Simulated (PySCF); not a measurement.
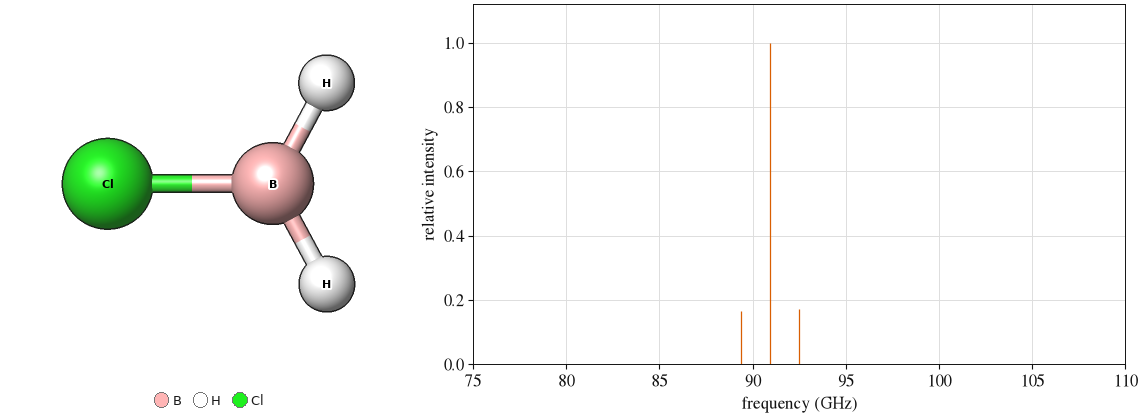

BH₂Cl, SMILES [H]B([H])Cl. Simulated rotational absorption lines between 75 and 110 GHz at 6 K: rigid rotor with the equilibrium constants and dipole of one optimised conformer (PBE0-D3(BJ)/def2-SVP, PySCF), commonest isotopes; no centrifugal distortion, hyperfine structure, internal rotation or nuclear-spin weights; lines within 1 MHz of each other are summed.

What are the rotational constants, and what kind of rotor is it?

Rotational constants A, B, C = 223.4, 15.67, 14.64 GHz; Ray's κ = −0.99, a near-prolate asymmetric top.

Assign the strongest lines, as J(Ka,Kc).

```tsv
GHz	upper	lower	type	relative intensity
90.92	3(0,3)	2(0,2)	a	1.00
92.48	3(1,2)	2(1,1)	a	0.17
89.40	3(1,3)	2(1,2)	a	0.17
```

Caveats: coarse grid, loose stop and no frequency check, small forces are noise and the end may be a saddle.

Run time: the PBE0-D3(BJ)/def2-SVP geometry optimisation behind this (4 atoms in its input) took 2.7 s of wall time on one thread (processor not recorded).
